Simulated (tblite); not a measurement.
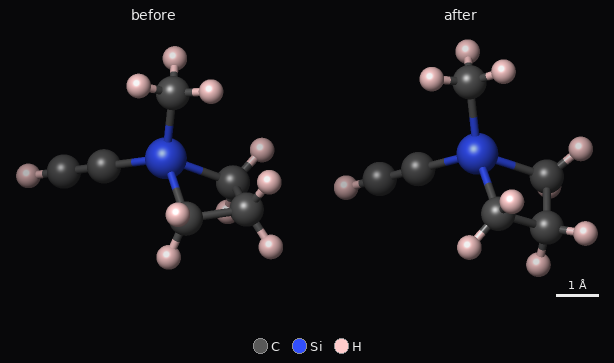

The structure of C$_{6}$H$_{10}$Si before (left) and after (right) a relaxation, at one scale.

A ball-and-stick model, seen at a tilt.

Theory: GFN2-xTB geometry optimisation, gas phase in tblite. 

Describe what moved and what it gained.

After 76 geometry steps the energy has fallen by 6.31 kcal/mol. The largest moves after the best rigid fit, 1.35 Å, are those of H atoms. By element the largest moves are H 1.35 Å, C 0.57 Å, Si 0.20 Å. Among the contacts that change: C–Si 1.835 → 1.898 Å, C–Si 1.877 → 1.916 Å, C–C 1.566 → 1.542 Å, C–H 1.108 → 1.088 Å. Among the angles between lasting bonds that change: C–Si–C 111.4° → 120.0°, C–Si–C 112.3° → 119.9°, C–Si–C 116.7° → 109.6°. Among other motions, torsion angles change about C–C by about 45°, C–C by about 45°, C–Si by about 35°. Cost: 2.3 s on 1 thread of Intel(R) Xeon(R) Processor @ 2.50GHz, on a shared host.
